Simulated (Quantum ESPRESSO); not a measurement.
# GaAs, zinc blende or diamond type, strained in the (001) plane: a series in biaxial strain in the plane, part 2 of 6

Aim: how the results for GaAs, zinc blende or diamond type, strained in the (001) plane change with biaxial strain in the plane.

Quantum ESPRESSO 7.5; plane-wave DFT, PBE, GBRV ultrasoft pseudopotentials.

So far. Step 2 (Relaxing cell and ions of the reference):  The last row is no step: it is a fresh SCF in the final cell with a new plane-wave basis, +0 meV from the row before.

## Step 3: Variable-cell relaxation, -4 %

What the set-up leaves free in this member is relaxed.

Input file m0.relax.in:

```
&control
  prefix = 'm0.relax'
  outdir = './out'
  pseudo_dir = './pseudo'
  nstep = 40
  forc_conv_thr = 0.001
  calculation = 'vc-relax'
/
&system
  ibrav = 0
  nat = 4
  ntyp = 2
  ecutwfc = 50
  ecutrho = 250
  occupations = 'fixed'
/
&electrons
  conv_thr = 1e-10
  mixing_beta = 0.6
  electron_maxstep = 120
/
&ions
/
&cell
  cell_dofree = 'z'
  press_conv_thr = 0.3
/
ATOMIC_SPECIES
  Ga  69.7230  ga_pbe_v1.4.uspp.F.UPF
  As  74.9216  as_pbe_v1.uspp.F.UPF
CELL_PARAMETERS angstrom
  3.90574076448000 0.00000000000000 0.00000000000000
  0.00000000000000 3.90574076448000 0.00000000000000
  0.00000000000000 0.00000000000000 5.73360483900000
ATOMIC_POSITIONS crystal
  Ga  0.000000000000 0.000000000000 0.000000000000
  As  0.500000000000 0.000000000000 0.250000001500
  Ga  0.500000000000 0.500000000000 0.500000000000
  As  0.000000000000 0.500000000000 0.749999998500
K_POINTS automatic
  6 6 6 0 0 0
```

Run with:

```bash
OMP_NUM_THREADS=1 mpirun -n 4 pw.x -nk 4 -in m0.relax.in > m0.relax.out
```

Log:

```text
[banner, memory and clock lines left out]
Program PWSCF v.7.5 starts
[citation notice left out]

[...]
Message from routine setup:
[...]
bravais-lattice index     =            0
     lattice parameter (alat)  =       7.3808  a.u.
     unit-cell volume          =     590.2435 (a.u.)^3
     number of atoms/cell      =            4
     number of atomic types    =            2
     number of electrons       =        48.00
     number of Kohn-Sham states=           24
     kinetic-energy cutoff     =      50.0000  Ry
     charge density cutoff     =     250.0000  Ry
     scf convergence threshold =      1.0E-10
     mixing beta               =       0.6000
     number of iterations used =            8  plain     mixing
     energy convergence thresh.=      1.0E-04
     force convergence thresh. =      1.0E-03
     press convergence thresh. =      3.0E-01
     Exchange-correlation= SLA  PW   PBE  PBE
                           (   1   4   3   4   0   0   0)
     nstep                     =           40

[...]
PseudoPot. # 1 for Ga read from file:
     ./pseudo/ga_pbe_v1.4.uspp.F.UPF
     Pseudo is Ultrasoft + core correction, Zval = 19.0
     Generated by new atomic code, or converted to UPF format
     Using radial grid of  871 points,  6 beta functions with:
                l(1) =   0
                l(2) =   0
                l(3) =   1
                l(4) =   1
                l(5) =   2
                l(6) =   2
     Q(r) pseudized with  8 coefficients,  rinner =    1.250   1.250   1.250
                                                       1.250   1.250

     PseudoPot. # 2 for As read from file:
     ./pseudo/as_pbe_v1.uspp.F.UPF
     Pseudo is Ultrasoft + core correction, Zval =  5.0
     Generated by new atomic code, or converted to UPF format
     Using radial grid of  875 points,  6 beta functions with:
                l(1) =   0
                l(2) =   0
                l(3) =   1
                l(4) =   1
                l(5) =   2
                l(6) =   2
     Q(r) pseudized with  8 coefficients,  rinner =    1.300   1.300   1.300
                                                       1.300   1.300

     atomic species   valence    mass     pseudopotential
     Ga               19.00    69.72300     Ga( 1.00)
     As                5.00    74.92160     As( 1.00)

      8 Sym. Ops. (no inversion) found

[...]
number of k points=    40
[...]
Dense  grid:    39411 G-vectors     FFT dimensions: (  40,  40,  60)

     Smooth grid:    28253 G-vectors     FFT dimensions: (  36,  36,  50)

     Initial potential from superposition of free atoms

     starting charge      45.9995, renormalised to      48.0000
     Starting wfcs are   32 randomized atomic wfcs

     per-process dynamical memory:    61.1 Mb

     Self-consistent Calculation

     iteration #  1     ecut=    50.00 Ry     beta= 0.60
     Davidson diagonalization with overlap
     ethr =  1.00E-02,  avg # of iterations =  3.1

     total energy              =    -904.21111173 Ry
     estimated scf accuracy    <      12.37521270 Ry

     iteration #  2     ecut=    50.00 Ry     beta= 0.60
[...]
total energy              =    -910.58527751 Ry
     estimated scf accuracy    <       7.11988439 Ry

     iteration #  3     ecut=    50.00 Ry     beta= 0.60
[...]
total energy              =    -911.22499881 Ry
     estimated scf accuracy    <       0.51455445 Ry

     iteration #  4     ecut=    50.00 Ry     beta= 0.60
[...]
total energy              =    -911.31275274 Ry
     estimated scf accuracy    <       0.02242953 Ry

     iteration #  5     ecut=    50.00 Ry     beta= 0.60
[...]
total energy              =    -911.32156832 Ry
     estimated scf accuracy    <       0.00039071 Ry

     iteration #  6     ecut=    50.00 Ry     beta= 0.60
[...]
total energy              =    -911.32166773 Ry
     estimated scf accuracy    <       0.00023958 Ry

[...]
iteration # 12     ecut=    50.00 Ry     beta= 0.60
[...]
total energy              =    -911.32177746 Ry
     estimated scf accuracy    <          1.9E-09 Ry

     iteration # 13     ecut=    50.00 Ry     beta= 0.60
[...]
total energy              =    -911.32177746 Ry
     estimated scf accuracy    <          1.0E-09 Ry

     iteration # 14     ecut=    50.00 Ry     beta= 0.60
[...]
total energy              =    -911.32177746 Ry
     estimated scf accuracy    <          1.3E-10 Ry

     iteration # 15     ecut=    50.00 Ry     beta= 0.60
[...]
End of self-consistent calculation

          k = 0.0000 0.0000 0.0000 (  3517 PWs)   bands (ev):

   -86.6575 -86.6575 -86.6574 -86.6574 -86.6508 -86.6508  -7.2158  -7.0960
    -7.0892  -7.0892  -7.0350  -7.0350  -7.0292  -7.0041  -7.0037  -6.9913
    -5.2572  -2.6993   0.5791   5.0941   5.0941   7.5546   7.7896   7.7896

          k = 0.0000 0.0000 0.1135 (  3549 PWs)   bands (ev):

   -86.6575 -86.6575 -86.6575 -86.6575 -86.6509 -86.6507  -7.2098  -7.1076
    -7.0857  -7.0857  -7.0388  -7.0388  -7.0272  -7.0046  -7.0033  -6.9922
    -5.1470  -3.0275   1.0501   5.2082   5.2082   6.3875   7.4476   7.4476

[...]
highest occupied level (ev):     7.7896

!    total energy              =    -911.32177746 Ry
     estimated scf accuracy    <          4.7E-11 Ry

     The total energy is the sum of the following terms:
     one-electron contribution =    -807.53982861 Ry
     hartree contribution      =     420.38141070 Ry
     xc contribution           =    -160.38664025 Ry
     ewald contribution        =    -363.77671930 Ry

     convergence has been achieved in  15 iterations

     Forces acting on atoms (cartesian axes, Ry/au):

     atom    1 type  1   force =     0.00000000    0.00000000    0.00000000
     atom    2 type  2   force =     0.00000000    0.00000000   -0.00000011
     atom    3 type  1   force =     0.00000000    0.00000000    0.00000000
     atom    4 type  2   force =     0.00000000    0.00000000    0.00000011

     Total force =     0.000000     Total SCF correction =     0.000003
     SCF correction compared to forces is large: reduce conv_thr to get better values

     Computing stress (Cartesian axis) and pressure

          total   stress  (Ry/bohr**3)                   (kbar)     P=       61.00
   0.00047398   0.00000000   0.00000000           69.72        0.00        0.00
   0.00000000   0.00047398   0.00000000            0.00       69.72        0.00
   0.00000000   0.00000000   0.00029611            0.00        0.00       43.56

     BFGS Geometry Optimization
     Energy error            =      1.3E-03 Ry
     Gradient error          =      1.1E-07 Ry/Bohr
     Cell gradient error     =      4.4E+01 kbar

     number of scf cycles    =   1
     number of bfgs steps    =   0

     enthalpy           new  =    -911.3217774580 Ry

     new trust radius        =       0.0359693570 bohr
     new conv_thr            =            1.0E-10 Ry

     new unit-cell volume =    594.61283 a.u.^3 (    88.11253 Ang^3 )
     density =      5.45185 g/cm^3

CELL_PARAMETERS (angstrom)
   3.905740764   0.000000000   0.000000000
   0.000000000   3.905740764   0.000000000
   0.000000000   0.000000000   5.776048696

ATOMIC_POSITIONS (crystal)
Ga               0.0000000000        0.0000000000        0.0000000000
As               0.5000000000        0.0000000000        0.2499999915
Ga               0.5000000000        0.5000000000        0.5000000000
As               0.0000000000        0.5000000000        0.7500000085

[...]
NEW-OLD atomic charge density approx. for the potential
     New effective cutoffs (rho, wfc):  249.63   49.98

     per-process dynamical memory:    90.3 Mb

[...]
!    total energy              =    -911.32291700 Ry
[...]
Total force =     0.000000     Total SCF correction =     0.000001
[...]
number of bfgs steps    =   1
[...]
new trust radius        =       0.0537554360 bohr
[...]
!    total energy              =    -911.32406709 Ry
[...]
Total force =     0.000000     Total SCF correction =     0.000000
[...]
number of bfgs steps    =   2
[...]
new trust radius        =       0.0660878296 bohr
[...]
!    total energy              =    -911.32458710 Ry
[...]
Total force =     0.000000     Total SCF correction =     0.000000
[...]
number of bfgs steps    =   3
[...]
new trust radius        =       0.0021873215 bohr
[...]
!    total energy              =    -911.32458766 Ry
[...]
Total force =     0.000000     Total SCF correction =     0.000000
[...]
Self-consistent Calculation

     iteration #  1     ecut=    50.00 Ry     beta= 0.60
     Davidson diagonalization with overlap
     c_bands:  2 eigenvalues not converged
     ethr =  1.00E-06,  avg # of iterations = 13.3

     total energy              =    -902.68589891 Ry
     estimated scf accuracy    <      14.33645094 Ry

[...]
iteration # 17     ecut=    50.00 Ry     beta= 0.60
[...]
End of self-consistent calculation

          k = 0.0000 0.0000 0.0000 (  3693 PWs)   bands (ev):

   -87.0350 -87.0350 -87.0350 -87.0350 -87.0215 -87.0214  -7.5608  -7.4606
    -7.4470  -7.4470  -7.4006  -7.4006  -7.3905  -7.3750  -7.3723  -7.3650
    -5.4289  -3.0945   0.2014   4.9439   4.9439   6.9966   7.4434   7.4434

          k = 0.0000 0.0000 0.1099 (  3649 PWs)   bands (ev):

   -87.0349 -87.0349 -87.0349 -87.0349 -87.0215 -87.0213  -7.5556  -7.4699
    -7.4440  -7.4440  -7.4038  -7.4038  -7.3889  -7.3743  -7.3727  -7.3657
    -5.3281  -3.3871   0.6372   5.0501   5.0501   5.8102   7.1295   7.1295

[...]
highest occupied level (ev):     7.4434

!    total energy              =    -911.32487603 Ry
     estimated scf accuracy    <          2.4E-13 Ry

     The total energy is the sum of the following terms:
     one-electron contribution =    -813.97173669 Ry
     hartree contribution      =     422.93956503 Ry
     xc contribution           =    -160.30953456 Ry
     ewald contribution        =    -359.98316981 Ry

     convergence has been achieved in  17 iterations

     Forces acting on atoms (cartesian axes, Ry/au):

     atom    1 type  1   force =     0.00000000    0.00000000    0.00000000
     atom    2 type  2   force =     0.00000000    0.00000000    0.00000003
     atom    3 type  1   force =     0.00000000    0.00000000    0.00000000
     atom    4 type  2   force =     0.00000000    0.00000000   -0.00000003

     Total force =     0.000000     Total SCF correction =     0.000000
     SCF correction compared to forces is large: reduce conv_thr to get better values

     Computing stress (Cartesian axis) and pressure

          total   stress  (Ry/bohr**3)                   (kbar)     P=       33.75
   0.00034064  -0.00000000   0.00000000           50.11       -0.00        0.00
  -0.00000000   0.00034064   0.00000000           -0.00       50.11        0.00
   0.00000000   0.00000000   0.00000702            0.00        0.00        1.03

[...]
```

The job ended after 1.7 min (4 MPI ranks of Arm Neoverse V2, shared host; peak memory 0.46 GiB).

The steps of the relaxation:

| step | energy less that of the first step (eV) | largest force (eV/Å) | volume (Å³) |
| --- | --- | --- | --- |
| 1 | 0.0000 | 0.0000 | 87.47 |
| 2 | -0.0155 | 0.0000 | 88.11 |
| 3 | -0.0312 | 0.0000 | 89.08 |
| 4 | -0.0382 | 0.0000 | 90.28 |
| 5 | -0.0382 | 0.0000 | 90.32 |
| 6 | -0.0422 | 0.0000 | 90.32 |

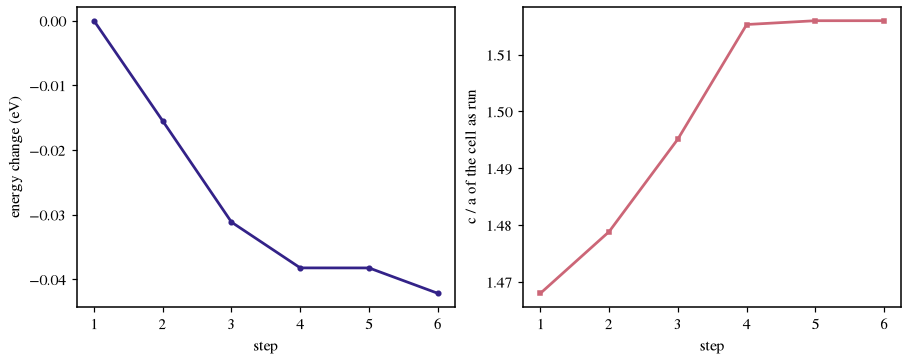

Energy and cell shape along the relaxation.

| conventional cell, symmetrised | before | after | change |
| --- | --- | --- | --- |
| a (Å) | 3.906 | 3.906 | -0.0 % |
| b (Å) | 3.906 | 3.906 | -0.0 % |
| c (Å) | 5.734 | 5.921 | +3.3 % |
| volume (Å³/atom) | 21.87 | 22.58 | +3.3 % |

 The last row is no step: it is a fresh SCF in the final cell with a new plane-wave basis, -4 meV from the row before.

Numbers from this step:

* free energy: -12399.2066 eV
* valence top, on the run's zero: 7.443 eV

## Step 4: SCF with pw.x, -4 %

The self-consistent run of this member.

Input file m0.scf.in:

```
&control
  prefix = 'm0.scf'
  outdir = './out'
  pseudo_dir = './pseudo'
  calculation = 'scf'
  tprnfor = .true.
/
&system
  ibrav = 0
  nat = 4
  ntyp = 2
  ecutwfc = 40
  ecutrho = 200
  occupations = 'fixed'
  nbnd = 28
/
&electrons
  conv_thr = 1e-09
  mixing_beta = 0.6
  electron_maxstep = 120
/
ATOMIC_SPECIES
  Ga  69.7230  ga_pbe_v1.4.uspp.F.UPF
  As  74.9216  as_pbe_v1.uspp.F.UPF
CELL_PARAMETERS angstrom
  3.90574076400000 0.00000000000000 0.00000000000000
  0.00000000000000 3.90574076400000 0.00000000000000
  0.00000000000000 0.00000000000000 5.92103875600000
ATOMIC_POSITIONS crystal
  Ga  0.000000000000 0.000000000000 0.000000000000
  As  0.500000000000 0.000000000000 0.250000001700
  Ga  0.500000000000 0.500000000000 0.500000000000
  As  0.000000000000 0.500000000000 0.749999998300
K_POINTS automatic
  6 6 6 0 0 0
```

Run with:

```bash
OMP_NUM_THREADS=1 mpirun -n 4 pw.x -nk 4 -in m0.scf.in > m0.scf.out
```

Log:

```text
[banner, memory and clock lines left out]
Program PWSCF v.7.5 starts
[citation notice left out]

[...]
Message from routine setup:
[...]
bravais-lattice index     =            0
     lattice parameter (alat)  =       7.3808  a.u.
     unit-cell volume          =     609.5388 (a.u.)^3
     number of atoms/cell      =            4
     number of atomic types    =            2
     number of electrons       =        48.00
     number of Kohn-Sham states=           28
     kinetic-energy cutoff     =      40.0000  Ry
     charge density cutoff     =     200.0000  Ry
     scf convergence threshold =      1.0E-09
     mixing beta               =       0.6000
     number of iterations used =            8  plain     mixing
     Exchange-correlation= SLA  PW   PBE  PBE
                           (   1   4   3   4   0   0   0)

[...]
PseudoPot. # 1 for Ga read from file:
     ./pseudo/ga_pbe_v1.4.uspp.F.UPF
     Pseudo is Ultrasoft + core correction, Zval = 19.0
     Generated by new atomic code, or converted to UPF format
     Using radial grid of  871 points,  6 beta functions with:
                l(1) =   0
                l(2) =   0
                l(3) =   1
                l(4) =   1
                l(5) =   2
                l(6) =   2
     Q(r) pseudized with  8 coefficients,  rinner =    1.250   1.250   1.250
                                                       1.250   1.250

     PseudoPot. # 2 for As read from file:
     ./pseudo/as_pbe_v1.uspp.F.UPF
     Pseudo is Ultrasoft + core correction, Zval =  5.0
     Generated by new atomic code, or converted to UPF format
     Using radial grid of  875 points,  6 beta functions with:
                l(1) =   0
                l(2) =   0
                l(3) =   1
                l(4) =   1
                l(5) =   2
                l(6) =   2
     Q(r) pseudized with  8 coefficients,  rinner =    1.300   1.300   1.300
                                                       1.300   1.300

     atomic species   valence    mass     pseudopotential
     Ga               19.00    69.72300     Ga( 1.00)
     As                5.00    74.92160     As( 1.00)

      8 Sym. Ops. (no inversion) found

[...]
number of k points=    40
[...]
Dense  grid:    29199 G-vectors     FFT dimensions: (  36,  36,  54)

     Smooth grid:    20725 G-vectors     FFT dimensions: (  30,  30,  45)

     Initial potential from superposition of free atoms

     starting charge      45.9995, renormalised to      48.0000
     Starting wfcs are   32 randomized atomic wfcs

     per-process dynamical memory:    45.4 Mb

     Self-consistent Calculation

     iteration #  1     ecut=    40.00 Ry     beta= 0.60
     Davidson diagonalization with overlap
     ethr =  1.00E-02,  avg # of iterations =  3.4

     total energy              =    -903.80116732 Ry
     estimated scf accuracy    <      12.89181445 Ry

     iteration #  2     ecut=    40.00 Ry     beta= 0.60
[...]
total energy              =    -910.51210681 Ry
     estimated scf accuracy    <       7.75205975 Ry

     iteration #  3     ecut=    40.00 Ry     beta= 0.60
[...]
total energy              =    -911.30051172 Ry
     estimated scf accuracy    <       0.52874202 Ry

     iteration #  4     ecut=    40.00 Ry     beta= 0.60
[...]
total energy              =    -911.29517714 Ry
     estimated scf accuracy    <       0.09380288 Ry

     iteration #  5     ecut=    40.00 Ry     beta= 0.60
[...]
total energy              =    -911.31897641 Ry
     estimated scf accuracy    <       0.00019784 Ry

     iteration #  6     ecut=    40.00 Ry     beta= 0.60
[...]
total energy              =    -911.31938853 Ry
     estimated scf accuracy    <       0.00011267 Ry

[...]
iteration #  9     ecut=    40.00 Ry     beta= 0.60
[...]
total energy              =    -911.31938924 Ry
     estimated scf accuracy    <       0.00000132 Ry

     iteration # 10     ecut=    40.00 Ry     beta= 0.60
[...]
total energy              =    -911.31938958 Ry
     estimated scf accuracy    <          5.0E-09 Ry

     iteration # 11     ecut=    40.00 Ry     beta= 0.60
[...]
total energy              =    -911.31938963 Ry
     estimated scf accuracy    <       0.00000002 Ry

     iteration # 12     ecut=    40.00 Ry     beta= 0.60
[...]
End of self-consistent calculation

          k = 0.0000 0.0000 0.0000 (  2607 PWs)   bands (ev):

   -87.0240 -87.0240 -87.0238 -87.0238 -87.0105 -87.0102  -7.5572  -7.4568
    -7.4433  -7.4433  -7.3968  -7.3968  -7.3866  -7.3711  -7.3685  -7.3612
    -5.4288  -3.0936   0.2010   4.9446   4.9446   6.9974   7.4442   7.4442
     7.7805   9.0680   9.3908  10.9991

          k = 0.0000 0.0000 0.1099 (  2643 PWs)   bands (ev):

   -87.0241 -87.0241 -87.0240 -87.0240 -87.0107 -87.0105  -7.5521  -7.4662
    -7.4403  -7.4403  -7.4001  -7.4001  -7.3851  -7.3705  -7.3688  -7.3619
    -5.3279  -3.3864   0.6369   5.0507   5.0507   5.8105   7.1303   7.1303
     8.9403   9.0916   9.6072  10.8750

[...]
highest occupied, lowest unoccupied level (ev):     7.4442    7.7805

!    total energy              =    -911.31938963 Ry
     estimated scf accuracy    <          2.0E-10 Ry

     The total energy is the sum of the following terms:
     one-electron contribution =    -813.97385582 Ry
     hartree contribution      =     422.95041313 Ry
     xc contribution           =    -160.31277710 Ry
     ewald contribution        =    -359.98316985 Ry

     convergence has been achieved in  12 iterations

     Forces acting on atoms (cartesian axes, Ry/au):

     atom    1 type  1   force =     0.00000000    0.00000000    0.00000000
     atom    2 type  2   force =     0.00000000    0.00000000   -0.00000002
     atom    3 type  1   force =     0.00000000    0.00000000    0.00000000
     atom    4 type  2   force =     0.00000000    0.00000000    0.00000002

     Total force =     0.000000     Total SCF correction =     0.000002
     SCF correction compared to forces is large: reduce conv_thr to get better values

[...]
```

It took 15 s on 4 MPI ranks; peak memory 0.37 GiB; 60 s of CPU time.

Read from the output:

* free energy: -12399.1320 eV
* valence top, on the run's zero: 7.444 eV
* conduction bottom, on the run's zero: 7.780 eV
* gap by band count: 0.3362 eV

[end of part 2 of 6]

[Logs are printed without paths, hosts, clocks, repeated set-up lines and the standing remarks that a program may print on its own settings, such as how far it seeks lower states.]

[Hosts, paths, dates, database ids (printed as entryN), source tags and the programs' standing remarks are cut or masked in the printed files.]

[Maps of the electrostatic potential energy from the unnamed code leave out the sawtooth potential of an applied field or a dipole correction, so their vacuum need not be flat; planar profiles and work functions include it.]
